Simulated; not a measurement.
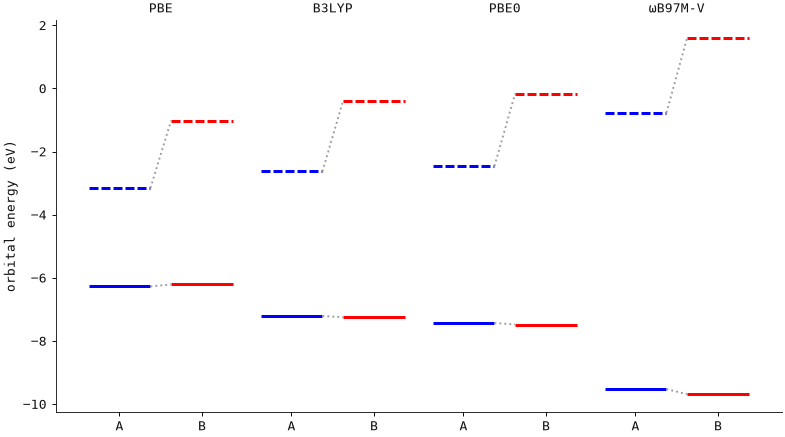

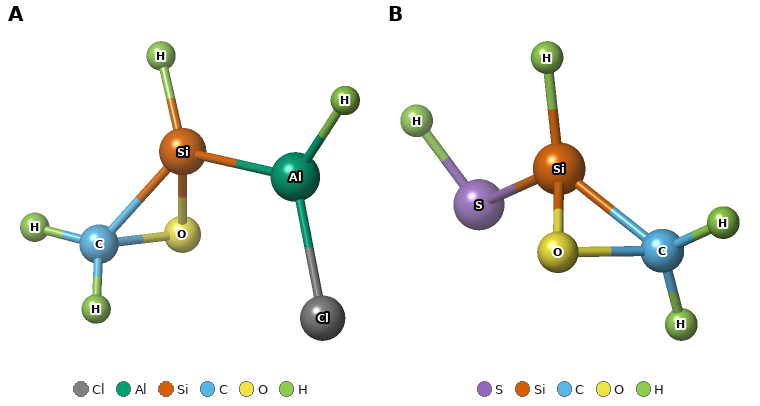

One change: A, CH₄AlClOSi (SMILES [Cl][AlH][Si@@H]1CO1), becomes B, CH₄OSSi (SMILES S[Si@@H]1CO1). AlHCl (bound through Al) on Si is replaced by SH. HOMO (solid) and LUMO (dashed) computed in def2-TZVPP at PBE0-D4/def2-TZVP geometries, both minima by their frequencies, gas phase. Empty levels above zero depend strongly on the basis.

### What does the change do to HOMO and LUMO?

PBE: the HOMO rises by 0.06 eV, the LUMO rises by 2.14 eV, and the separation goes from 3.12 to 5.19 eV. B3LYP: the HOMO falls by 0.04 eV, the LUMO rises by 2.24 eV, and the separation goes from 4.58 to 6.86 eV. PBE0: the HOMO falls by 0.05 eV, the LUMO rises by 2.30 eV, and the separation goes from 4.97 to 7.31 eV. ωB97M-V: the HOMO falls by 0.16 eV, the LUMO rises by 2.37 eV, and the separation goes from 8.76 to 11.28 eV.

### Do the functionals agree on the effect?

Not on every direction; the HOMO shift lies between −0.16 and 0.06 eV and the LUMO shift between 2.14 and 2.37 eV, while the separations themselves differ by up to 6.1 eV between functionals.

Caveats: one conformer of each flexible molecule.
